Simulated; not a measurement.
# alpha-Ga2S3 ferroelectric layer bilayer, AB: gap against displacement field D/eps0, fitted and tested on a withheld row

System: alpha-Ga2S3 ferroelectric layer bilayer, AB, 6 S and 4 Ga in the cell. Cell as run: a = 3.604, b = 3.604, c = 60.354 Å, angles 90.0, 90.0, 120.0°, 10 atoms. From the study “The alpha-Ga2S3 ferroelectric layer bilayer (AB) between two gates”.

Method: plane-wave DFT, PBE-D3(BJ), built-in PAW; response to a displacement field between two gates. The program's warnings: xc potential rough in thin density. Spin-orbit coupling is left out.

The smaller of the gaps on the path and on the k-mesh, counted as 0 under 0.03 eV.

Results; the value marked ? is withheld:

| displacement field D/eps0 (V/nm) | gap (eV) |
| --- | --- |
| 0 | 0.4134 |
| 0.54285 | 0.3404 |
| 1.0857 | ? |
| 2.1714 | 0.1853 |
| 4.3428 | 0.0676 |

What gap should the row at displacement field D/eps0 = 1.0857 V/nm hold? Fit a suitable law to the other rows.

**Law.** A field shifts band edges to first order where they sit on different layers and to second order through mixing, so the gap is fitted as a parabola in the field. In symbols, E_g = c0 + c1 D + c2 D², with gap in eV.

**Fit.** Least squares on 4 rows gives c0 = 0.411137, c1 = -0.13037 and c2 = 0.011822.

```csv
displacement field D/eps0 (V/nm),computed,fit,computed − fit
0,0.4134,0.41114,0.00226
0.54285,0.3404,0.34385,-0.00345
2.1714,0.1853,0.18379,0.00151
4.3428,0.0676,0.06793,-0.00033
```

The linear term is -0.13 eV per V/nm and the quadratic one 0.0118 eV per (V/nm)².

**Prediction.** At displacement field D/eps0 = 1.0857 V/nm the law predicts 0.28353 eV. The computed value is 0.2787 eV, 0.00483 below the prediction (1.7 % of it). The row lies between fitted rows, so this is an interpolation.

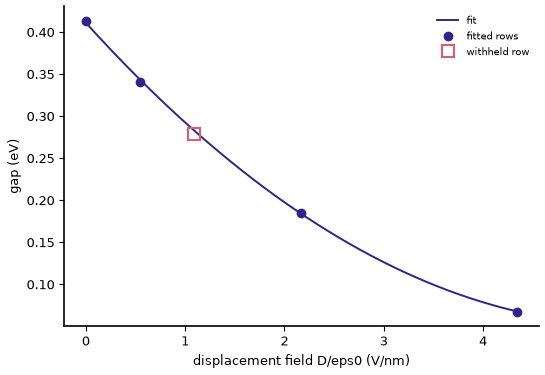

The rows, the fitted law and the withheld row.

Wall times in the study that this comes from, which may hold more runs than are used here (PBE-D3(BJ), Ga2S3, 10 atoms, k-mesh 24×24×1, cutoff 420 eV), all on 4 threads of Intel Xeon Platinum 8488C (Sapphire Rapids), shared host:

| run | runs | wall time |
| --- | --- | --- |
| SCF, bands and DOS | 3 | 95 s to 2 min each |
| SCF and bands | 2 | 1.7 min each |

[Logs are printed without paths, hosts, clocks, repeated set-up lines and the standing remarks that a program may print on its own settings, such as how far it seeks lower states.]

[Hosts, paths, dates, database ids (printed as entryN), source tags and the programs' standing remarks are cut or masked in the printed files.]

[Maps of the electrostatic potential energy from the program leave out the sawtooth potential of an applied field or a dipole correction, so their vacuum need not be flat; planar profiles and work functions include it.]
